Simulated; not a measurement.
# CaGa7: a trial structure relaxed, part 2 of 3

The task: take a trial cell of CaGa7 to zero force and stress.

DFT PBE, scalar-relativistic, plane waves, PAW.

## 3. A loose first relaxation

input.yaml, as its differences from that of step 2:

```diff
@@ -27 +27,6 @@
   eigenvalues: true
+relax:
+  adjacent_minimum: "off"
+  f_tol: 0.04
+  max_steps: 70
+  cell: { stress_tol: 0.4 }
```

Launch:

```bash
> dft run input.yaml --threads 1 --pin off --max-ram 2560MiB --backend cpu --events-out ev --progress --plain --runs-dir out
```

Output:

```text
Warning: RAYON_NUM_THREADS=1 ignored (pool sized by the plan → 1); use --threads N
Engine: dft, aarch64-unknown-linux-gnu
Pseudopotentials: kind: paw
Pseudopotential: Ca, paw, valence charge 10, recommended cutoff 420 eV (normal), Ca.paw
Pseudopotential: Ga, paw, valence charge 13, recommended cutoff 420 eV (normal), Ga.paw
Functional definition: PBE
  parameter kappa = 0.804
  parameter beta = 0.06672455060314922
  exchange = pbe_x(kappa = kappa, mu = beta*pi^2/3)
  correlation = pbe_c(beta = beta)
Crystal: 8 atoms, lattice volume = 174.919 Å³
Basis set: ecut = 420 eV, 3479 PW (Γ), exchange–correlation on 90×90×90 points (8 copies of the dense FFT grid, shifted against one another)
Bands: 61, of which v1, the nominal top of the filled ones, is band 51 counted from 1 (50 counted from 0)
Symmetry: 24 space group operations
Space group: F-43m (ITA 216), of the structure as read, at distance tolerance 5.6e-5 Å
k-points: 8 of 64 (time reversal used)
Non-local potential: Ca, projectors of the file, l = 0: 3, l = 1: 2, l = 2: 2
Non-local potential: Ga, projectors of the file, l = 0: 2, l = 1: 2, l = 2: 3, l = 3: 1
PAW form: soft (Blöchl's): semilocal exchange-correlation on the pseudo side does not see the compensation charge
PAW one-centre angular grid: Ca, 110 points (default); XC on 64 Gauss nodes
PAW one-centre angular grid: Ga, 590 points (default); XC on 64 Gauss nodes
Initial density: superposition of atomic densities (neutral atoms: chi_scale 0, normalization atom), corrected by the library's trained network
Initial wavefunctions: pseudopotential atomic-orbital guess
Functional: x = pbe(κ = 0.804, μ = 0.2195149727645171), c = pbe(β = 0.06672455060314922)
SCF iter   1: F=—  HF=-28279.545019 eV  |F-HF|=—  |Δ(HF+E_count)|=         —  Δρ=4.50e-3  dr2=3.66e-2  ethr=1.77e-3  ⟨swp⟩=7.4  Hψ=2337  notcnv=0
preconditioner: auto → Kerker (q_TF=auto, 2.490 Å⁻¹)  [metal: Δε(μ)=0.046 eV  Ē_g=16.148 eV  σ=0.100 eV  W_gap=0.26  n_scr=58 (ndim 8)  ℏωp=27.9 eV  f_vac=0.000  D(μ)=6.65/eV (n_scr^D=58)]
SCF iter   2: F=—  HF=-28279.537393 eV  |F-HF|=—  |Δ(HF+E_count)|=   7.63e-3  Δρ=2.27e-3  dr2=1.08e-2  ethr=3.62e-5  ⟨swp⟩=2.0  Hψ=922  notcnv=0
SCF iter   3: F=—  HF=-28279.535322 eV  |F-HF|=—  |Δ(HF+E_count)|=   2.07e-3  Δρ=1.33e-3  dr2=4.05e-3  ethr=1.06e-5  ⟨swp⟩=2.0  Hψ=812  notcnv=0
SCF iter   4: F=—  HF=-28279.534504 eV  |F-HF|=—  |Δ(HF+E_count)|=   8.18e-4  Δρ=3.16e-4  dr2=2.64e-4  ethr=4.01e-6  ⟨swp⟩=2.0  Hψ=831  notcnv=0
SCF iter   5: F=—  HF=-28279.534546 eV  |F-HF|=—  |Δ(HF+E_count)|=   4.24e-5  Δρ=1.45e-4  dr2=6.16e-5  ethr=2.62e-7  ⟨swp⟩=2.1  Hψ=842  notcnv=0
SCF iter   6: F=—  HF=-28279.534593 eV  |F-HF|=—  |Δ(HF+E_count)|=   4.70e-5  Δρ=6.68e-5  dr2=1.45e-5  ethr=6.10e-8  ⟨swp⟩=2.0  Hψ=831  notcnv=0
SCF iter   7: F=—  HF=-28279.534591 eV  |F-HF|=—  |Δ(HF+E_count)|=   1.89e-6  Δρ=3.48e-5  dr2=3.97e-6  ethr=1.43e-8  ⟨swp⟩=2.0  Hψ=831  notcnv=0
SCF iter   8: F=—  HF=-28279.534592 eV  |F-HF|=—  |Δ(HF+E_count)|=   5.35e-7  Δρ=1.42e-5  dr2=5.64e-7  ethr=3.93e-9  ⟨swp⟩=2.0  Hψ=832  notcnv=0
SCF iter   9: F=—  HF=-28279.534592 eV  |F-HF|=—  |Δ(HF+E_count)|=   1.04e-7  Δρ=7.28e-6  dr2=1.21e-7  ethr=5.58e-10  ⟨swp⟩=2.0  Hψ=831  notcnv=0
SCF iter  10: F=-28279.534592 eV  HF=-28279.534592 eV  |F-HF|=9.80e-9  |Δ(HF+E_count)|=   7.96e-8  Δρ=3.12e-6  dr2=2.89e-8  ethr=9.90e-11  ⟨swp⟩=9.9  Hψ=2439  notcnv=0
SCF 1 converged in 10 iterations: F = -28279.534592 eV  dr2 = 2.89e-8
relax step   1: F+E_penalty+E_count = -28279.53459170 eV  Δ(F+E_penalty+E_count) = +0.000e0 eV  max|allowed force component| = 5.098e0 eV/Å  Δτ_max = 0.0000 Å  P = +46.122 GPa  Ω = 174.919 Å³  (10 SCF iters, dr2 threshold 1.00e-7 eV, accepted)
Crystal: 8 atoms, lattice volume = 202.181 Å³
Basis set: ecut = 420 eV, 3839 PW (Γ), exchange–correlation on 90×90×90 points (8 copies of the dense FFT grid, shifted against one another)
Initial density: handed on by an earlier stage of this run
Initial wavefunctions: those handed on with the density
iter 1 solved again at ethr=2.32e-4 eV; its pass at ethr=3.10e-3 eV (dr2=2.35e-1 eV) is discarded
SCF iter   1: F=—  HF=-28286.935337 eV  |F-HF|=—  |Δ(HF+E_count)|=         —  Δρ=1.16e-2  dr2=2.33e-1  ethr=2.32e-4  ⟨swp⟩=1.2  Hψ=2667  notcnv=0
preconditioner: auto → Kerker (q_TF=auto, 2.430 Å⁻¹)  [metal: Δε(μ)=0.049 eV  Ē_g=15.729 eV  σ=0.100 eV  W_gap=0.27  n_scr=58 (ndim 8)  ℏωp=26.0 eV  f_vac=0.000  D(μ)=7.26/eV (n_scr^D=58)]
SCF iter   2: F=—  HF=-28286.882964 eV  |F-HF|=—  |Δ(HF+E_count)|=   5.24e-2  Δρ=6.84e-3  dr2=8.91e-2  ethr=2.31e-4  ⟨swp⟩=2.5  Hψ=823  notcnv=0
SCF iter   3: F=—  HF=-28286.868264 eV  |F-HF|=—  |Δ(HF+E_count)|=   1.47e-2  Δρ=2.72e-3  dr2=1.61e-2  ethr=8.83e-5  ⟨swp⟩=2.0  Hψ=944  notcnv=0
SCF iter   4: F=—  HF=-28286.860775 eV  |F-HF|=—  |Δ(HF+E_count)|=   7.49e-3  Δρ=9.41e-4  dr2=2.88e-3  ethr=1.59e-5  ⟨swp⟩=2.0  Hψ=871  notcnv=0
SCF iter   5: F=—  HF=-28286.860486 eV  |F-HF|=—  |Δ(HF+E_count)|=   2.89e-4  Δρ=2.09e-4  dr2=1.42e-4  ethr=2.85e-6  ⟨swp⟩=2.5  Hψ=738  notcnv=0
SCF iter   6: F=—  HF=-28286.860593 eV  |F-HF|=—  |Δ(HF+E_count)|=   1.07e-4  Δρ=1.15e-4  dr2=2.72e-5  ethr=1.41e-7  ⟨swp⟩=2.0  Hψ=866  notcnv=0
SCF iter   7: F=—  HF=-28286.860574 eV  |F-HF|=—  |Δ(HF+E_count)|=   1.91e-5  Δρ=5.19e-5  dr2=6.09e-6  ethr=2.69e-8  ⟨swp⟩=2.0  Hψ=854  notcnv=0
SCF iter   8: F=—  HF=-28286.860573 eV  |F-HF|=—  |Δ(HF+E_count)|=   1.48e-6  Δρ=2.19e-5  dr2=1.02e-6  ethr=6.03e-9  ⟨swp⟩=2.0  Hψ=854  notcnv=0
SCF iter   9: F=—  HF=-28286.860573 eV  |F-HF|=—  |Δ(HF+E_count)|=   4.58e-7  Δρ=1.66e-5  dr2=4.28e-7  ethr=7.92e-10  ⟨swp⟩=8.8  Hψ=2601  notcnv=0
SCF iter  10: F=-28286.860573 eV  HF=-28286.860573 eV  |F-HF|=3.97e-9  |Δ(HF+E_count)|=   3.20e-7  Δρ=3.40e-6  dr2=3.24e-8  ethr=4.24e-10  ⟨swp⟩=5.2  Hψ=1981  notcnv=0
SCF 2 converged in 10 iterations: F = -28286.860573 eV  dr2 = 3.24e-8
relax step   2: F+E_penalty+E_count = -28286.86057294 eV  Δ(F+E_penalty+E_count) = -7.326e0 eV  max|allowed force component| = 6.792e-1 eV/Å  Δτ_max = 0.0865 Å  P = +23.876 GPa  Ω = 202.181 Å³  energy of the carried Pulay correction = -1.005e-2 eV  (10 SCF iters, dr2 threshold 8.00e-7 eV, accepted)
Crystal: 8 atoms, lattice volume = 231.173 Å³
Basis set: ecut = 420 eV, 4573 PW (Γ), exchange–correlation on 90×90×90 points (8 copies of the dense FFT grid, shifted against one another)
iter 1 solved again at ethr=1.33e-4 eV; its pass at ethr=3.10e-3 eV (dr2=1.34e-1 eV) is discarded
SCF iter   1: F=—  HF=-28290.081414 eV  |F-HF|=—  |Δ(HF+E_count)|=         —  Δρ=7.47e-3  dr2=1.31e-1  ethr=1.33e-4  ⟨swp⟩=1.9  Hψ=2921  notcnv=0
preconditioner: auto → Kerker (q_TF=auto, 2.377 Å⁻¹)  [metal: Δε(μ)=0.023 eV  Ē_g=15.249 eV  σ=0.100 eV  W_gap=0.13  n_scr=58 (ndim 8)  ℏωp=24.3 eV  f_vac=0.000  D(μ)=8.16/eV (n_scr^D=58)]
SCF iter   2: F=—  HF=-28290.051804 eV  |F-HF|=—  |Δ(HF+E_count)|=   2.96e-2  Δρ=4.28e-3  dr2=5.48e-2  ethr=1.30e-4  ⟨swp⟩=1.2  Hψ=490  notcnv=0
SCF iter   3: F=—  HF=-28290.036138 eV  |F-HF|=—  |Δ(HF+E_count)|=   1.57e-2  Δρ=1.04e-3  dr2=1.97e-3  ethr=5.43e-5  ⟨swp⟩=2.0  Hψ=942  notcnv=0
SCF iter   4: F=—  HF=-28290.036557 eV  |F-HF|=—  |Δ(HF+E_count)|=   4.19e-4  Δρ=4.92e-4  dr2=7.66e-4  ethr=1.95e-6  ⟨swp⟩=2.0  Hψ=863  notcnv=0
SCF iter   5: F=—  HF=-28290.036359 eV  |F-HF|=—  |Δ(HF+E_count)|=   1.97e-4  Δρ=2.89e-4  dr2=1.88e-4  ethr=7.58e-7  ⟨swp⟩=3.0  Hψ=898  notcnv=0
SCF iter   6: F=—  HF=-28290.036329 eV  |F-HF|=—  |Δ(HF+E_count)|=   2.99e-5  Δρ=8.02e-5  dr2=2.34e-5  ethr=1.86e-7  ⟨swp⟩=2.0  Hψ=878  notcnv=0
SCF iter   7: F=—  HF=-28290.036338 eV  |F-HF|=—  |Δ(HF+E_count)|=   8.83e-6  Δρ=5.98e-5  dr2=7.95e-6  ethr=2.32e-8  ⟨swp⟩=2.0  Hψ=886  notcnv=0
SCF iter   8: F=-28290.036335 eV  HF=-28290.036335 eV  |F-HF|=3.40e-7  |Δ(HF+E_count)|=   3.34e-6  Δρ=1.46e-5  dr2=7.19e-7  ethr=7.92e-10  ⟨swp⟩=6.8  Hψ=2636  notcnv=0
SCF 3 converged in 8 iterations: F = -28290.036335 eV  dr2 = 7.19e-7
relax step   3: F+E_penalty+E_count = -28290.03633458 eV  Δ(F+E_penalty+E_count) = -3.176e0 eV  max|allowed force component| = 3.161e-1 eV/Å  Δτ_max = 0.0074 Å  P = +12.034 GPa  Ω = 231.173 Å³  energy of the carried Pulay correction = -1.927e-2 eV  (8 SCF iters, dr2 threshold 8.00e-7 eV, accepted)
[... 13 lines left out ...]
relax step   4: F+E_penalty+E_count = -28291.56324335 eV  Δ(F+E_penalty+E_count) = -1.527e0 eV  max|allowed force component| = 1.602e-1 eV/Å  Δτ_max = 0.0034 Å  P = +3.242 GPa  Ω = 264.233 Å³  energy of the carried Pulay correction = -2.834e-2 eV  (8 SCF iters, dr2 threshold 8.00e-7 eV, accepted)
[... 13 lines left out ...]
relax step   5: F+E_penalty+E_count = -28291.70438633 eV  Δ(F+E_penalty+E_count) = -1.411e-1 eV  max|allowed force component| = 6.204e-2 eV/Å  Δτ_max = 0.0044 Å  P = -0.150 GPa  Ω = 278.906 Å³  energy of the carried Pulay correction = -3.195e-2 eV  (8 SCF iters, dr2 threshold 8.00e-7 eV, accepted)
[... 10 lines left out ...]
relax step   6: F+E_penalty+E_count = -28291.70555394 eV  Δ(F+E_penalty+E_count) = -1.168e-3 eV  max|allowed force component| = 3.026e-2 eV/Å  Δτ_max = 0.0019 Å  P = -0.003 GPa  Ω = 278.259 Å³  energy of the carried Pulay correction = -3.179e-2 eV  (5 SCF iters, dr2 threshold 2.41e-7 eV, accepted)
[... 16 lines left out ...]
relax step   7: F+E_penalty+E_count = -28292.23031433 eV  Δ(F+E_penalty+E_count) = -5.248e-1 eV  max|allowed force component| = 2.966e-2 eV/Å  Δτ_max = 0.0000 Å  P = +3.382 GPa  Ω = 278.259 Å³  stress off target by 3.38e0 GPa  SCF on the basis re-selected at this cell (its energy is not comparable with the rows above)  (11 SCF iters)
[... 13 lines left out ...]
relax step   8: F+E_penalty+E_count = -28292.48398954 eV  Δ(F+E_penalty+E_count) = -2.537e-1 eV  max|allowed force component| = 6.660e-4 eV/Å  Δτ_max = 0.0015 Å  P = +1.644 GPa  Ω = 294.881 Å³  energy of the carried Pulay correction = -3.004e-3 eV  (7 SCF iters, dr2 threshold 8.00e-7 eV, accepted)
[... 11 lines left out ...]
relax step   9: F+E_penalty+E_count = -28292.58045406 eV  Δ(F+E_penalty+E_count) = -9.646e-2 eV  max|allowed force component| = 5.962e-4 eV/Å  Δτ_max = 0.0002 Å  P = +0.265 GPa  Ω = 312.533 Å³  energy of the carried Pulay correction = -7.827e-3 eV  (6 SCF iters, dr2 threshold 8.00e-7 eV, accepted)
Basis set: ecut = 420 eV, 6183 PW (Γ), exchange–correlation on 108×108×108 points (8 copies of the dense FFT grid, shifted against one another)
iter 1 solved again at ethr=2.69e-6 eV; its pass at ethr=3.10e-3 eV (dr2=2.71e-3 eV) is discarded
SCF iter   1: F=—  HF=-28292.512552 eV  |F-HF|=—  |Δ(HF+E_count)|=         —  Δρ=9.20e-4  dr2=2.48e-4  ethr=2.69e-6  ⟨swp⟩=3.0  Hψ=3208  notcnv=0
preconditioner: auto → Resta (q_TF=auto, 2.260 Å⁻¹)  ε∞=3.2  [insulator: Δε(μ)=0.101 eV  Ē_g=13.736 eV  σ=0.100 eV  W_gap=0.52  n_scr=58 (ndim 8)  ℏωp=20.3 eV  f_vac=0.000  D(μ)=6.75/eV (n_scr^D=50)  ε∞_Penn≈3.2]
SCF iter   2: F=—  HF=-28292.569299 eV  |F-HF|=—  |Δ(HF+E_count)|=   5.67e-2  Δρ=4.64e-4  dr2=5.46e-5  ethr=2.46e-7  ⟨swp⟩=3.0  Hψ=601  notcnv=0
SCF iter   3: F=—  HF=-28292.580439 eV  |F-HF|=—  |Δ(HF+E_count)|=   1.11e-2  Δρ=2.59e-4  dr2=1.89e-5  ethr=5.41e-8  ⟨swp⟩=2.0  Hψ=585  notcnv=0
SCF iter   4: F=—  HF=-28292.584937 eV  |F-HF|=—  |Δ(HF+E_count)|=   4.50e-3  Δρ=3.81e-5  dr2=2.01e-6  ethr=1.87e-8  ⟨swp⟩=2.0  Hψ=864  notcnv=0
SCF iter   5: F=—  HF=-28292.584975 eV  |F-HF|=—  |Δ(HF+E_count)|=   3.80e-5  Δρ=1.07e-5  dr2=2.93e-7  ethr=1.99e-9  ⟨swp⟩=2.0  Hψ=861  notcnv=0
SCF iter   6: F=—  HF=-28292.584978 eV  |F-HF|=—  |Δ(HF+E_count)|=   3.17e-6  Δρ=3.28e-6  dr2=7.78e-8  ethr=2.90e-10  ⟨swp⟩=2.0  Hψ=861  notcnv=0
SCF iter   7: F=—  HF=-28292.584978 eV  |F-HF|=—  |Δ(HF+E_count)|=   1.29e-7  Δρ=1.32e-6  dr2=2.04e-8  ethr=7.70e-11  ⟨swp⟩=3.0  Hψ=902  notcnv=0
SCF iter   8: F=-28292.584978 eV  HF=-28292.584978 eV  |F-HF|=1.82e-9  |Δ(HF+E_count)|=   2.60e-9  Δρ=5.88e-7  dr2=4.51e-9  ethr=5.07e-12  ⟨swp⟩=3.1  Hψ=1833  notcnv=0
SCF 10 converged in 8 iterations: F = -28292.584978 eV  dr2 = 4.51e-9
relax step  10: F+E_penalty+E_count = -28292.58497849 eV  Δ(F+E_penalty+E_count) = -4.524e-3 eV  max|allowed force component| = 5.852e-4 eV/Å  Δτ_max = 0.0000 Å  P = +0.237 GPa  Ω = 312.533 Å³  stress off target by 2.37e-1 GPa  SCF on the basis re-selected at this cell (its energy is not comparable with the rows above)  (8 SCF iters)
basis re-selected at this cell: Δ(F+E_penalty+E_count) = -4.524e-3 eV, ΔP = -0.027 GPa vs the last step (what re-selecting the basis moved, of the pressure what is left beyond the Pulay correction that the steps carried, after the strain that the cell walked since its last selection, with what the two solves' SCF thresholds leave and, on support functions, any second-order correction that the steps lacked; it is no measure of the basis error at this ecutwfc). The dense FFT grid was sized anew with the basis: this SCF ran on 54×54×54 points, the steps before it on 50×50×50, so part of this shift can come from that change (see relax.cell in the input reference). This SCF's stress stands 2.37e-1 GPa from its target on what of the cell is left free (relax.cell.stress_tol is 4.00e-1 GPa) and its largest allowed force component is 5.85e-4 eV/Å (relax.f_tol is 4.00e-2 eV/Å): within both
SCF converged after 8 iterations
Free energy (F): -28292.584978 eV
Harris-Foulkes:  -28292.584978 eV  (|F-HF|=1.82e-9)
Internal energy: -28292.551411 eV  (E = F + TS)
E sigma→0 (E₀):  -28292.568195 eV
Entropy (-TS):   -0.033567 eV (-4.196 meV/atom)
Fermi energy:    3.371668 eV
--- Per-component energies (eV) ---
  E_band       = -1046.308218
  E_kinetic    = 1069.391804
  E_local      = -19651.590012  (includes V_loc(G=0)·N_el)
  E_nonlocal   = 3010.783169
  E_hartree    = 8989.380700
  E_xc         = -615.396096
  E_vxc        = -567.319207  (∫ρ·V_xc dr)
  E_paw        = -14746.747393  (= ΣΔE_a)
  E_vpaw       = -2886.340441  (= ΣTr[D̂ρ^β])
  E_aug_tail   = -0.000851  (compensation charges beyond the density's cutoff)
  E_ewald      = -6348.372733
  E_smearing   = -0.033567  (= −TS)
  E_closure    = 0.000000  (closes the sum)
  Σ components = -28292.584978   (vs F -28292.584978, Δ=0.00e0)
--- Forces (eV/Å), atoms counted from 1 ---
  atom   1  Ca     0.00000000     0.00000000     0.00000000
  atom   2  Ga     0.00058523     0.00058523     0.00058523
  atom   3  Ga    -0.00058523    -0.00058523     0.00058523
  atom   4  Ga    -0.00058523     0.00058523    -0.00058523
  atom   5  Ga     0.00058523    -0.00058523    -0.00058523
  atom   6  Ga    -0.00000000    -0.00000000    -0.00000000
  atom   7  Ga     0.00000000    -0.00000000    -0.00000000
  atom   8  Ga     0.00000000     0.00000000     0.00000000
  max |Σ_I F_I| component: 3.21e-17 eV/Å
--- Stress (GPa, compression-positive) ---
        0.237480       0.000000       0.000000
        0.000000       0.237480       0.000000
        0.000000       0.000000       0.237480
  P = ⅓ Tr σ = 0.2375 GPa (2.375 kbar)
--- Band table (eV; the first three rows and the last of 8) ---
  k-point 0: bands = ["-40.3307", "-21.2513", "-21.2513", "-21.2513", "-12.2425", "-12.2425", "-12.2425", "-12.0184", "-12.0184", "-11.9749", "-11.9574", "-11.9574", "-11.9574", "-11.9570", "-11.9570", "-11.8304", "-11.8304", "-11.8304", "-11.8229", "-11.8229", "-11.8205", "-11.8205", "-11.8205", "-11.8205", "-11.8205", "-11.8205", "-11.7618", "-11.7618", "-11.7618", "-11.6548", "-11.6548", "-11.6548", "-11.5955", "-11.5955", "-11.3580", "-11.3580", "-11.2367", "-11.2367", "-11.2367", "-5.7650", "-3.8238", "-2.2906", "-2.2906", "-2.2906", "-1.7097", "1.0408", "1.0408", "1.0408", "3.1300", "3.2555", "3.2555", "4.0142", "4.0142", "4.0142", "5.0370", "5.0370", "5.0370", "5.4234", "5.4234", "5.4234", "5.4676"]
  k-point 1: bands = ["-40.3307", "-21.2513", "-21.2512", "-21.2512", "-12.2391", "-12.2391", "-12.2206", "-12.0276", "-12.0039", "-12.0039", "-11.9574", "-11.9574", "-11.9574", "-11.9570", "-11.9570", "-11.8558", "-11.8558", "-11.8472", "-11.8290", "-11.8290", "-11.8261", "-11.8245", "-11.8245", "-11.8216", "-11.8216", "-11.8205", "-11.7867", "-11.7867", "-11.7618", "-11.6397", "-11.6397", "-11.5609", "-11.5452", "-11.5452", "-11.3736", "-11.3736", "-11.2768", "-11.2428", "-11.2428", "-5.6454", "-4.2660", "-2.3240", "-2.3240", "-1.8907", "-1.6110", "1.0275", "1.2230", "1.2230", "3.1170", "3.1170", "3.1190", "3.6907", "4.2417", "4.2417", "4.6639", "4.8396", "4.8396", "5.2740", "5.2740", "5.5958", "5.6052"]
  k-point 2: bands = ["-40.3307", "-21.2513", "-21.2513", "-21.2513", "-12.2357", "-12.2357", "-12.1827", "-12.0927", "-11.9785", "-11.9785", "-11.9575", "-11.9575", "-11.9575", "-11.9570", "-11.9570", "-11.9047", "-11.9047", "-11.8552", "-11.8292", "-11.8292", "-11.8268", "-11.8268", "-11.8264", "-11.8218", "-11.8218", "-11.8205", "-11.7926", "-11.7926", "-11.7618", "-11.6346", "-11.6346", "-11.4856", "-11.4856", "-11.4492", "-11.4036", "-11.4036", "-11.3527", "-11.2487", "-11.2487", "-5.4617", "-4.6663", "-2.3559", "-2.3559", "-1.9035", "-1.1151", "0.9374", "1.4111", "1.4111", "2.5619", "3.2779", "3.2779", "3.8021", "3.8021", "4.2046", "4.7688", "4.7688", "4.9082", "5.1864", "5.2701", "5.2701", "5.7349"]
  k-point 7: bands = ["-40.3307", "-21.2513", "-21.2513", "-21.2513", "-12.2285", "-12.2285", "-12.1462", "-12.1431", "-11.9575", "-11.9575", "-11.9574", "-11.9573", "-11.9570", "-11.9564", "-11.9549", "-11.9307", "-11.9283", "-11.8646", "-11.8638", "-11.8269", "-11.8267", "-11.8238", "-11.8237", "-11.8214", "-11.8213", "-11.8195", "-11.8194", "-11.7909", "-11.7906", "-11.5728", "-11.5728", "-11.4581", "-11.4576", "-11.4436", "-11.4429", "-11.3886", "-11.3882", "-11.2653", "-11.2653", "-5.1337", "-5.0929", "-2.5144", "-2.4463", "-1.6766", "-0.2712", "-0.2311", "1.6945", "2.0061", "2.3966", "3.3223", "3.4708", "3.4835", "4.1705", "4.4406", "4.5962", "4.7565", "5.0009", "5.1439", "5.1877", "5.5187", "5.5285"]
--- Relaxed structure (8 steps of the walk, 8 accepted, 2 SCFs on fresh bases) ---
  F+E_penalty+E_count = -28292.58497849 eV   max|allowed force component| = 5.852e-4 eV/Å   (the final SCF, on the basis selected at the relaxed cell)
  cell:  # Å, volume = 312.5327 Å³
    - [-4.707697051980782e-33, 5.386274371534253, 5.386274371534253]
    - [5.386274371534253, 6.645091620537213e-35, 5.386274371534253]
    - [5.386274371534253, 5.386274371534253, 3.837027915637661e-33]
  atoms:
    - { symbol: Ca, position: [0.75, 0.75, 0.75] }
    - { symbol: Ga, position: [0.1249474430567814, 0.1249474430567814, 0.1249474430567814] }
    - { symbol: Ga, position: [0.1249474430567814, 0.1249474430567814, 0.6251576708296556] }
    - { symbol: Ga, position: [0.1249474430567814, 0.6251576708296556, 0.1249474430567814] }
    - { symbol: Ga, position: [0.6251576708296556, 0.1249474430567814, 0.1249474430567814] }
    - { symbol: Ga, position: [4.106515348290487e-19, -5.343049709672246e-21, -5.862088824325441e-19] }
    - { symbol: Ga, position: [0.5, 0.5, 0.5] }
    - { symbol: Ga, position: [0.25, 0.25, 0.25] }
```

It took 3.6 min on 1 thread of Arm Neoverse N1, shared host; peak memory 0.53 GiB.

The steps of the relaxation:

```csv
step,E - E(step 1) (eV/cell),largest force component (eV/Å),pressure (GPa),volume (Å³)
1,0.0000,5.0976,46.12,174.92
2,-7.3260,0.6792,23.88,202.18
3,-10.5017,0.3161,12.03,231.17
4,-12.0287,0.1602,3.24,264.23
5,-12.1698,0.0620,-0.15,278.91
6,-12.1710,0.0303,0.00,278.26
7,-12.6957,0.0297,3.38,278.26
8,-12.9494,0.0007,1.64,294.88
9,-13.0459,0.0006,0.26,312.53
10,-13.0504,0.0006,0.24,312.53
```

Step 1 is the start. Steps 7, 10 each repeat the geometry before them on a plane-wave basis chosen anew, so the energy can jump there without any move.

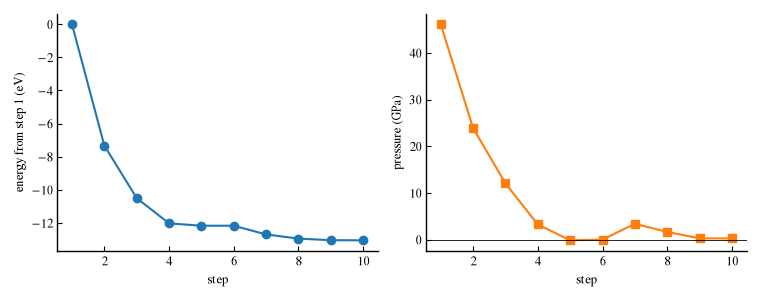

Energy and pressure along the relaxation.

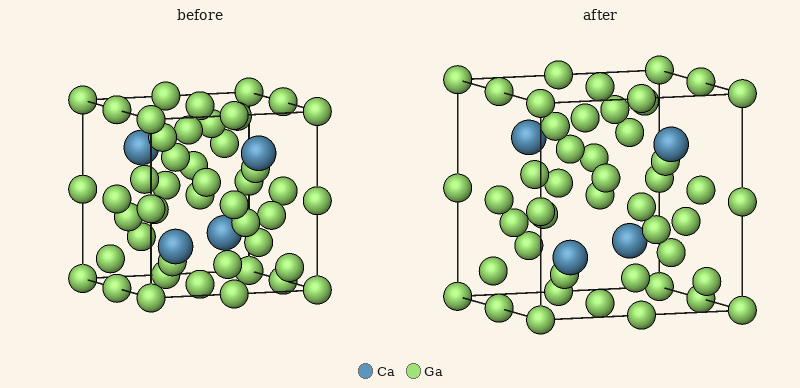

Before and after, at one scale.

Lengths and angles in the start's conventional setting:

|  | before | after | change |
| --- | --- | --- | --- |
| a (Å) | 8.878 | 10.773 | +21.3 % |
| b (Å) | 8.878 | 10.773 | +21.3 % |
| c (Å) | 8.878 | 10.773 | +21.3 % |
| volume (Å³/atom) | 21.86 | 39.07 | +78.7 % |
| shortest distance (Å) | 1.816 | 2.331 | +28.3 % |
| space group (0.01 Å) | F-43m | F-43m | same |

The run keeps the 24 symmetry operations of the start, so it could not have lowered the symmetry.

(Continued in part 3 of 3.)
